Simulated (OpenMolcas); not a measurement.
Single-point calculation, with input and output: CoCl₆ (charge −4) (part 1 of 4)

- system: CoCl₆, charge −4, multiplicity 4
- method: CASPT2/ANO-R1, sfX2C (OpenMolcas 26.06)

The geometry comes from this level: GFN2-xTB.

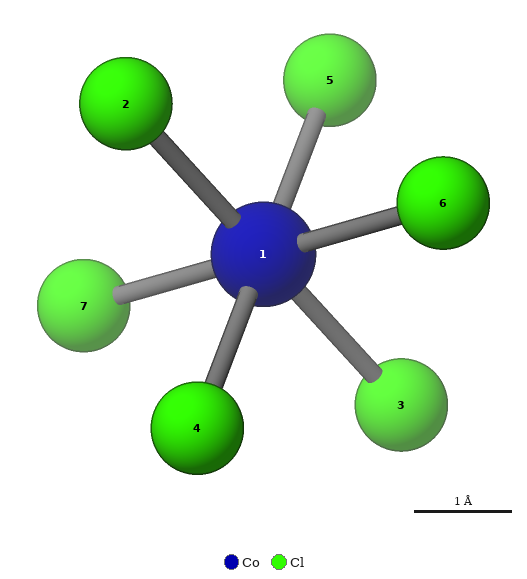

*The input geometry (ball-and-stick view, seen at a tilt; atoms are numbered from 1 in the order of the input). Sticks mark near contacts.*

Bond lengths as drawn: Cl–Co 2.44 Å.

### Key numbers

- outcome: converged
- total energy: −4158.429763 hartree
- CASSCF energy: −4157.159560 hartree
- basis functions: 139
- hardware: 1 thread of Arm Neoverse V1, 24 GiB of memory available, shared host
- wall time: 2.1 min
- peak memory: 0.21 GiB

### Input file
```
&GATEWAY
Coord
7
angstrom
Co      -0.000040      -0.001340      -0.000150
Cl      -0.019330      -0.010610       2.442330
Cl       0.019510       0.012030      -2.442720
Cl       2.441640       0.005890       0.020250
Cl      -2.442370      -0.004300      -0.019690
Cl      -0.005840       2.442210       0.009570
Cl       0.006430      -2.443880      -0.009570
Basis = ANO-R1
Group = NoSym
RICD
&SEWARD
&RASSCF
FileOrb = $CurrDir/step2.RasOrb
Spin = 4
Nactel = 11 0 0
Inactive = 61
Ras2 = 7
OrbListing = NoCore
OrbAppear = Compact
&CASPT2
Imaginary = 0.2
```

Command:
```bash
export MOLCAS_MEM=1860
pymolcas step9.input > step9.log
```

### Log
```
--- Start Module: gateway ---

                                              &GATEWAY

                       available to each process: 1.9 GB of memory, 1 thread

++    Symmetry information:
      ---------------------

                    Character Table for C1

                             E
                    a        1  x, y, xy, Rz, z, xz, Ry, yz, Rx, I
--

++    Basis set information:
      ----------------------

      Basis set label: CO.ANO-R...5S3P2D1F.

      Electronic valence basis set:
      ------------------
      Associated Effective Charge  27.000000 au
      Associated Actual Charge     27.000000 au
      Nuclear Model: Finite nucleus - Gaussian distribution
        Gaussian exponent, Xi/bohr**(-2):  2.87167E+08

      Shell  nPrim  nBasis  Cartesian Spherical Contaminant
         s      20       5        X
         p      12       3        X
         d       9       2                 X
         f       5       1                 X

      Basis set label: CL.ANO-R...4S3P1D.

      Electronic valence basis set:
      ------------------
      Associated Effective Charge  17.000000 au
      Associated Actual Charge     17.000000 au
      Nuclear Model: Finite nucleus - Gaussian distribution
        Gaussian exponent, Xi/bohr**(-2):  3.84638E+08

      Shell  nPrim  nBasis  Cartesian Spherical Contaminant
         s      17       4        X
         p      11       3        X
         d       7       1                 X
--

++    Molecular structure info:
      -------------------------

                    ************************************************
                    **** Cartesian Coordinates / bohr, angstrom ****
                    ************************************************

     Center  Label                x              y              z                     x              y              z
        1      CO1             -0.000076      -0.002532      -0.000283             -0.000040      -0.001340      -0.000150
        2      CL2             -0.036528      -0.020050       4.615335             -0.019330      -0.010610       2.442330
        3      CL3              0.036869       0.022733      -4.616072              0.019510       0.012030      -2.442720
        4      CL4              4.614031       0.011130       0.038267              2.441640       0.005890       0.020250
        5      CL5             -4.615410      -0.008126      -0.037209             -2.442370      -0.004300      -0.019690
        6      CL6             -0.011036       4.615108       0.018085             -0.005840       2.442210       0.009570
        7      CL7              0.012151      -4.618264      -0.018085              0.006430      -2.443880      -0.009570

                    ***************************************
                    *    InterNuclear Distances / bohr    *
                    ***************************************

               1 CO1           2 CL2           3 CL3           4 CL4           5 CL5           6 CL6
    1 CO1      0.000000
    2 CL2      4.615795        0.000000
    3 CL3      4.616005        9.231798        0.000000
    4 CL4      4.614288        6.525199        6.527895        0.000000
    5 CL5      4.615486        6.527822        6.527683        9.229770        0.000000
    6 CL6      4.617690        6.528403        6.524385        6.525968        6.525152        0.000000
    7 CL7      4.615782        6.527980        6.533066        6.527769        6.532080        9.233472

               7 CL7
    7 CL7      0.000000

                    *******************************************
                    *    InterNuclear Distances / angstrom    *
                    *******************************************

               1 CO1           2 CL2           3 CL3           4 CL4           5 CL5           6 CL6
    1 CO1      0.000000
    2 CL2      2.442574        0.000000
    3 CL3      2.442685        4.885257        0.000000
    4 CL4      2.441776        3.452987        3.454414        0.000000
    5 CL5      2.442410        3.454375        3.454301        4.884184        0.000000
    6 CL6      2.443576        3.454682        3.452556        3.453394        3.452962        0.000000
    7 CL7      2.442567        3.454458        3.457150        3.454347        3.456628        4.886143

               7 CL7
    7 CL7      0.000000
--

            Nuclear Potential Energy           1221.82445250 au

--- Stop Module: gateway /rc=_RC_ALL_IS_WELL_ ---
--- Module gateway spent 2 seconds ---

--- Start Module: seward ---

                                              &SEWARD

                       available to each process: 1.9 GB of memory, 1 thread

               SEWARD will generate:
                  Multipole Moment integrals up to order  2
                  Kinetic Energy integrals
                  Nuclear Attraction integrals (finite nuclei - Gaussian type)
                  One-Electron Hamiltonian integrals
                  Velocity integrals
                  Relativistic X2C integrals
                  Orbital angular momentum around ( -0.0000  -0.0002  -0.0000 )
                  Velocity quadrupole around ( -0.0000  -0.0002  -0.0000 )
                  Atomic mean-field integrals
                  RI decomposed two-electron repulsion integrals stored Cholesky style
                   - acCD auxiliary basis
                   - CD Threshold:   1.00E-04

                   Integrals are discarded if absolute value <: 1.00E-14
                   Integral cutoff threshold is set to       <: 1.00E-16

            Nuclear Potential Energy           1221.82445250 au

      Basis set specifications :
      Symmetry species         a
      Basis functions          139

--- Stop Module: seward /rc=_RC_ALL_IS_WELL_ ---
--- Module seward spent 12 seconds ---

--- Start Module: rasscf ---

                                              &RASSCF

                       available to each process: 1.9 GB of memory, 1 thread

      Header of the ONEINT file:
      --------------------------

      OrdInt status: non-squared

      Cartesian coordinates in angstrom:
      -----------------------------------------------------
      No.  Label        X            Y            Z
      -----------------------------------------------------
       1   CO1       -0.00004000  -0.00134000  -0.00015000
       2   CL2       -0.01933000  -0.01061000   2.44233000
       3   CL3        0.01951000   0.01203000  -2.44272000
       4   CL4        2.44164000   0.00589000   0.02025000
       5   CL5       -2.44237000  -0.00430000  -0.01969000
       6   CL6       -0.00584000   2.44221000   0.00957000
       7   CL7        0.00643000  -2.44388000  -0.00957000
      -----------------------------------------------------
      Nuclear repulsion energy = 1221.82445250

++    Wave function specifications:
      -----------------------------

      Number of closed shell electrons         122
      Number of electrons in active shells      11
      Max number of holes in RAS1 space          0
      Max nr of electrons in RAS3 space          0
      Number of inactive orbitals               61
      Number of active orbitals                  7
      Number of secondary orbitals              71
      Spin quantum number                      1.5
      State symmetry                             1
--

++    Orbital specifications:
      -----------------------

      Symmetry species                           1
                                                 a
      Frozen orbitals                            0
      Inactive orbitals                         61
      Active orbitals                            7
      RAS1 orbitals                              0
      RAS2 orbitals                              7
      RAS3 orbitals                              0
      Secondary orbitals                        71
      Deleted orbitals                           0
      Number of basis functions                139
--

++    CI expansion specifications:
      ----------------------------

      Number of CSFs                            35
      Number of determinants                    35
      Number of root(s) required                 1
      Root chosen for geometry opt.              1
      CI root used                               1

      highest root included in the CI            1
      max. size of the explicit Hamiltonian     35
--

++    Optimization specifications:
      ----------------------------

      RASSCF algorithm: LK RI/DF
      Maximum number of macro iterations       200
      Maximum number of SX iterations          100
      Threshold for RASSCF energy            1.000E-08
      Threshold for max MO rotation          1.000E-01
      Threshold for max BLB element          1.000E-04
      Level shift parameter                  5.000E-01
      Make Quasi-Newton update
--

      The MO-coefficients are taken from the file:
      step2.RasOrb
      Title: RASSCF average (pseudo-natural) orbitals

      Total molecular charge   -4.00

      ************************************************************************************************************************
      *                                            Wave function control section                                             *
      ************************************************************************************************************************

                                         RASSCF iterations: Energy and convergence statistics
                                         ----------------------------------------------------

          iter iter root      energy       change     param      element    value   shift minimum  type update hh:mm:ss
 Nr of preliminary CI iterations:   1
      Total energies have been shifted. Add                -4000.00 au
        1   1    9    1  -157.15432339    0.00E+00   1.06E-02   37 139 1 -7.90E-02*  0.51   0.00    SX    NO    0:00:02
        2   1   10    1  -157.15532173   -9.98E-04* -4.69E-03   37 139 1 -1.07E-02*  0.51   0.00    SX    NO    0:00:01
        3   1    9    1  -157.15543932   -1.18E-04*  2.94E-03   37 139 1 -5.00E-03*  0.51   0.00    SX    NO    0:00:01
        4   1    9    1  -157.15546617   -2.69E-05*  1.64E-03   62 125 1 -1.64E-03*  0.51   0.00    SX    NO    0:00:01
        5   1    8    1  -157.15547266   -6.48E-06*  2.41E-03   63 127 1  7.11E-04*  0.51   1.65    QN   YES    0:00:01
        6   1    7    1  -157.15547570   -3.04E-06* -1.32E-03   37 139 1  6.41E-04*  0.51   0.96    QN   YES    0:00:01
        7   1    7    1  -157.15547623   -5.28E-07* -1.72E-02   37 136 1 -1.09E-03*  0.51   1.57    QN   YES    0:00:01
        8   1    8    1  -157.15548077   -4.54E-06* -8.20E-03   37 139 1 -3.87E-03*  0.51   0.74    QN   YES    0:00:01
        9   1    8    1  -157.15547962    1.15E-06*  1.64E-03   37 136 1 -9.66E-03*  0.51   0.41    SX   YES    0:00:01
       10   1    8    1  -157.15549581   -1.62E-05* -2.41E-02   66 127 1  2.90E-03*  0.51   0.95    QN   YES    0:00:01
       11   1    8    1  -157.15553624   -4.04E-05* -3.85E-01*  66 127 1  2.68E-03*  0.51   1.19    QN   YES    0:00:01
       12   1   22    1  -157.15214703    3.39E-03* -1.45E-01*  37 136 1  4.91E-02*  0.46   0.20    LS   YES    0:00:01
       13   1   15    1  -157.15478210   -2.64E-03* -1.43E-01*  37 139 1  3.39E-02*  0.47   2.50    LS   YES    0:00:01
       14   1   11    1  -157.15564763   -8.66E-04* -1.10E-02   37 139 1  3.10E-02*  0.49   1.00    QN   YES    0:00:01
       15   1   14    1  -157.15577009   -1.22E-04*  1.42E-02   37 136 1 -2.02E-02*  0.49   0.98    QN   YES    0:00:01
       16   1   13    1  -157.15583156   -6.15E-05*  1.10E-01*  37 136 1 -2.41E-02*  0.48   2.24    QN   YES    0:00:01
       17   1   16    1  -157.15600481   -1.73E-04*  5.22E-02   37 139 1 -1.31E-02*  0.45   0.68    QN   YES    0:00:01
       18   1   14    1  -157.15610310   -9.83E-05* -2.10E-02   37 139 1  2.55E-02*  0.47   0.77    QN   YES    0:00:01
       19   1   14    1  -157.15618659   -8.35E-05* -2.91E-02   37 136 1 -1.66E-02*  0.47   2.50    LS   YES    0:00:01
       20   1   15    1  -157.15623561   -4.90E-05* -2.36E-02   37 136 1 -1.99E-02*  0.47   0.97    QN   YES    0:00:01
       21   1   14    1  -157.15635620   -1.21E-04* -1.64E-02   37 136 1 -1.20E-02*  0.46   1.31    QN   YES    0:00:01
       22   1   14    1  -157.15641766   -6.15E-05* -1.00E-02   37 139 1  7.94E-03*  0.46   1.15    QN   YES    0:00:01
       23   1   17    1  -157.15644866   -3.10E-05* -3.77E-03   37 139 1  5.33E-03*  0.45   1.05    QN   YES    0:00:01
       24   1   14    1  -157.15645902   -1.04E-05* -2.62E-02   37 139 1  5.03E-03*  0.45   1.29    QN   YES    0:00:01
       25   1   24    1  -157.15626839    1.91E-04* -1.19E-02   37 139 1 -3.30E-02*  0.44   0.32    LS   YES    0:00:01
       26   1   22    1  -157.15642594   -1.58E-04* -1.65E-02   38 133 1  7.47E-03*  0.44   2.50    LS   YES    0:00:01
       27   1   14    1  -157.15644847   -2.25E-05*  1.47E-02   37 139 1  1.51E-02*  0.45   0.69    QN   YES    0:00:01
       28   1   21    1  -157.15646467   -1.62E-05*  6.51E-03   37 139 1 -1.02E-02*  0.45   0.55    LS   YES    0:00:01
       29   1   18    1  -157.15647208   -7.41E-06*  4.15E-03   38 133 1  4.03E-03*  0.45   0.55    SX   YES    0:00:01
       30   1   18    1  -157.15647896   -6.88E-06* -3.95E-03   37 139 1 -2.14E-03*  0.45   0.80    QN   YES    0:00:01
       31   1   20    1  -157.15648180   -2.84E-06* -5.80E-03   38 133 1  9.64E-04*  0.45   2.50    LS   YES    0:00:01
       32   1   20    1  -157.15648217   -3.70E-07* -4.40E-03   38 133 1  2.07E-03*  0.45   0.57    QN   YES    0:00:01
       33   1   20    1  -157.15648434   -2.17E-06* -1.58E-02   39 136 1 -1.02E-03*  0.44   1.30    QN   YES    0:00:01
       34   1   21    1  -157.15648652   -2.18E-06* -1.55E-02   38 133 1 -7.48E-04*  0.44   0.96    QN   YES    0:00:01
       35   1   25    1  -157.15648783   -1.31E-06* -1.82E-01*  37 139 1  6.61E-04*  0.44   2.20    QN   YES    0:00:01
       36   1   27    1  -157.15649555   -7.71E-06* -1.37E-01*  66 126 1 -2.91E-03*  0.44   2.50    LS   YES    0:00:01
       37   1   28    1  -157.15649691   -1.36E-06* -1.92E-01*  66 126 1 -5.05E-03*  0.45   0.83    QN   YES    0:00:01
       38   1   31    1  -157.15651052   -1.36E-05*  1.37E-01*  39 136 1 -8.89E-03*  0.45   2.50    QN   YES    0:00:01
       39   1   31    1  -157.15658160   -7.11E-05*  1.28E-01*  39 136 1 -1.44E-02*  0.45   2.50    QN   YES    0:00:01
       40   1   30    1  -157.15683882   -2.57E-04* -2.01E-01*  39 136 1 -2.90E-02*  0.45   0.84    QN   YES    0:00:01
       41   1   31    1  -157.15657439    2.64E-04* -2.28E-01*  39 134 1 -1.47E-02*  0.45  -0.50    QN   YES    0:00:01
       42   1   30    1  -157.15692295   -3.49E-04* -2.28E-01*  38 138 1 -1.53E-02*  0.45   2.26    QN   YES    0:00:01
       43   1   29    1  -157.15721588   -2.93E-04* -1.94E-01*  37 139 1  1.48E-02*  0.46   1.69    QN   YES    0:00:01
       44   1   27    1  -157.15753564   -3.20E-04* -8.98E-02   37 139 1  1.99E-02*  0.47   1.23    QN   YES    0:00:01
       45   1   24    1  -157.15771726   -1.82E-04* -3.20E-01*   9  63 1 -1.78E-02*  0.48   1.59    QN   YES    0:00:01
       46   1   21    1  -157.15715318    5.64E-04* -1.04E-01*   9  63 1  4.58E-02*  0.49   0.37    SX   YES    0:00:01
       47   1   21    1  -157.15837429   -1.22E-03* -1.05E-01*   9  63 1  2.65E-02*  0.50   2.50    LS   YES    0:00:01
       48   1   18    1  -157.15901979   -6.46E-04* -1.15E-01*  39 135 1 -1.48E-02*  0.50   1.53    QN   YES    0:00:01
       49   1   17    1  -157.15929583   -2.76E-04* -1.01E-01*  39 139 1  8.03E-03*  0.50   1.25    QN   YES    0:00:01
       50   1   17    1  -157.15928000    1.58E-05*  4.44E-02    9  63 1 -2.48E-02*  0.51   0.49    SX   YES    0:00:01
       51   1   16    1  -157.15941357   -1.34E-04*  8.79E-02    9  63 1 -1.06E-02*  0.51   2.31    QN   YES    0:00:01
       52   1   14    1  -157.15949558   -8.20E-05*  2.96E-02   64 133 1 -3.40E-03*  0.51   0.83    QN   YES    0:00:01
       53   1   14    1  -157.15950156   -5.99E-06* -1.10E-02    9  63 1  6.42E-03*  0.51   0.61    QN   YES    0:00:01
       54   1   13    1  -157.15950442   -2.86E-06*  1.09E-02   39 136 1 -5.60E-03*  0.51   0.66    QN   YES    0:00:01
       55   1   13    1  -157.15950147    2.95E-06*  1.42E-02   39 136 1 -5.22E-03*  0.51  -0.13    SX   YES    0:00:01
       56   1   12    1  -157.15952037   -1.89E-05*  2.15E-02   39 136 1 -3.10E-03*  0.51   1.76    QN   YES    0:00:01
       57   1   11    1  -157.15953904   -1.87E-05* -4.16E-03   39 136 1  2.15E-03*  0.51   1.02    QN   YES    0:00:01
       58   1   11    1  -157.15954125   -2.21E-06* -6.10E-03   37 136 1  1.80E-03*  0.51   2.50    LS   YES    0:00:01
       59   1   11    1  -157.15954062    6.35E-07*  2.47E-03   39 136 1 -3.45E-03*  0.51   0.34    QN   YES    0:00:01
       60   1   11    1  -157.15954577   -5.15E-06* -2.86E-02   39 136 1 -3.05E-03*  0.51   1.35    QN   YES    0:00:01
       61   1   12    1  -157.15952903    1.67E-05* -1.41E-02   39 136 1  1.66E-02*  0.51   0.54    QN   YES    0:00:01
       62   1   11    1  -157.15955356   -2.45E-05* -4.36E-03   39 136 1 -3.62E-03*  0.51   0.69    QN   YES    0:00:01
       63   1   11    1  -157.15955592   -2.35E-06*  4.12E-03   39 136 1  3.57E-03*  0.51   0.73    QN   YES    0:00:01
       64   1   11    1  -157.15955834   -2.42E-06*  6.05E-03   39 136 1  1.04E-03*  0.51   2.50    LS   YES    0:00:01
       65   1   11    1  -157.15955838   -4.82E-08*  3.17E-03    9  63 1 -7.67E-04*  0.51   0.47    LS   YES    0:00:01
       66   1   10    1  -157.15955886   -4.80E-07* -1.48E-03   39 136 1 -1.46E-03*  0.51   1.01    QN   YES    0:00:01
       67   1   10    1  -157.15955895   -8.25E-08* -2.35E-03   39 134 1 -6.85E-04*  0.51   0.51    QN   YES    0:00:01
       68   1   10    1  -157.15955946   -5.13E-07*  1.81E-03   37 139 1  3.74E-04*  0.51   1.42    QN   YES    0:00:01
       69   1    9    1  -157.15955962   -1.61E-07*  6.83E-04   39 136 1 -5.59E-04*  0.51   1.02    QN   YES    0:00:01
       70   1    8    1  -157.15955973   -1.06E-07*  1.62E-02   39 136 1 -6.49E-04*  0.51   1.41    QN   YES    0:00:01
       71   1   12    1  -157.15955415    5.57E-06*  6.73E-03   39 136 1  4.69E-03*  0.51   0.39    LS   YES    0:00:01
       72   1   11    1  -157.15955850   -4.34E-06*  9.78E-03   39 137 1 -8.54E-04*  0.51   2.50    LS   YES    0:00:01
```
